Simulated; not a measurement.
# Band structure of ZrSeS

A single layer of ZrSeS with a hexagonal cell, 3.0 Å from its lowest to its highest nuclei, a = 3.707 Å in the plane. The plot shows bands calculated with the PBE functional (a plane-wave cutoff of 420 eV and 6 × 6 × 1 k-points). Dots are the computed points. Zero is the top of the valence band.

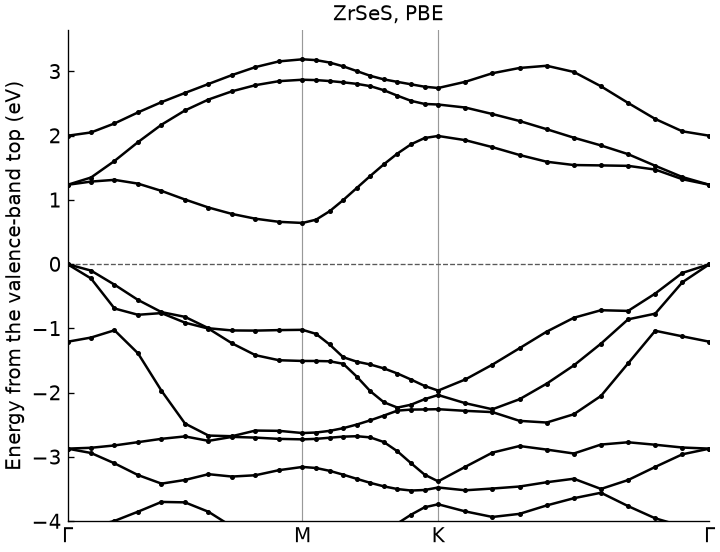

On the lines shown, the highest filled state is at Γ, the lowest empty one at M. That makes an indirect gap of 0.64 eV. Vertical transitions start at 1.23 eV, at Γ. PBE as a rule gives too small a gap, so the measured one is probably larger. The run leaves out spin–orbit coupling, which splits some of these bands by up to a few tenths of an eV.

| point | highest filled (eV) | lowest empty (eV) | difference (eV) |
| --- | --- | --- | --- |
| Γ | 0.00 | 1.23 | 1.23 |
| M | −1.02 | 0.64 | 1.66 |
| K | −1.97 | 2.00 | 3.96 |

The run (SCF and bands, PBE, ZrSeS, 3 atoms, k-mesh 6×6×1, cutoff 420 eV) took 3.1 s on 4 threads of Intel Xeon Platinum 8488C (Sapphire Rapids), shared host.
